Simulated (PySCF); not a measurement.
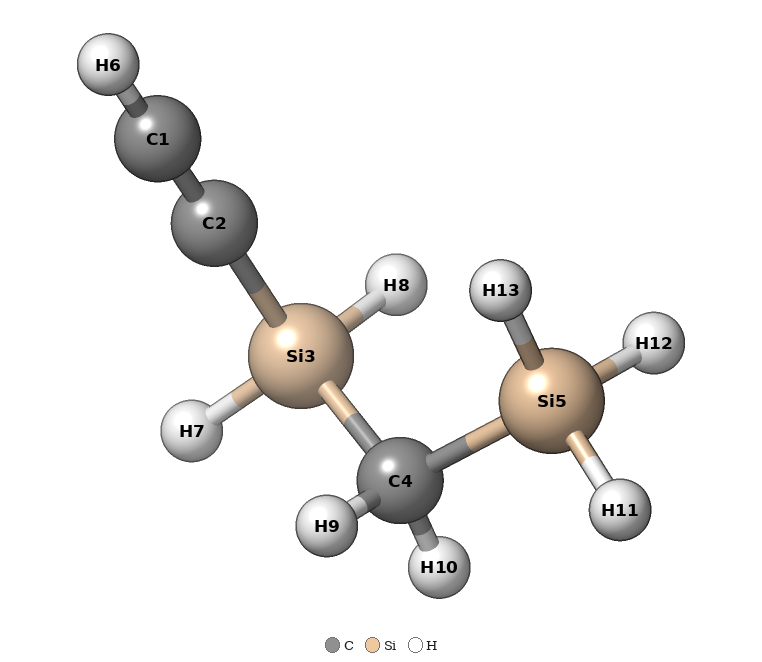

Computed geometry: GFN2-xTB optimisation. No frequency run is at hand to confirm it as a minimum. Properties computed with delta-SCF UKS SCAN, pcX-2 on the ionised atom, pcseg-1 elsewhere, spin-free X2C (PySCF 2.14.0).

Give the core-electron binding energies (to vacuum; p and d levels without spin–orbit splitting) of C1 1s, C2 1s, Si3 1s, Si3 2p, C4 1s, Si5 1s, Si5 2p.

```json
{"atom": "C1", "level": "1s", "binding energy (eV)": "290.3"}
{"atom": "C2", "level": "1s", "binding energy (eV)": "290.2"}
{"atom": "Si3", "level": "1s", "binding energy (eV)": "1846.8"}
{"atom": "Si3", "level": "2p", "binding energy (eV)": "107.1"}
{"atom": "C4", "level": "1s", "binding energy (eV)": "289.9"}
{"atom": "Si5", "level": "1s", "binding energy (eV)": "1846.3"}
{"atom": "Si5", "level": "2p", "binding energy (eV)": "106.8"}
```

The geometry is semi-empirical. Around Si such bond lengths and angles can be off by a tenth of an ångström or more and by several degrees, and values that hang on the shape move with them.

Cost: the PySCF run behind this (13 atoms in its input) needed 67 s of wall time on one thread of Intel Xeon Platinum 8488C, with a peak memory of 0.62 GiB. The host was shared, so the time is rough.
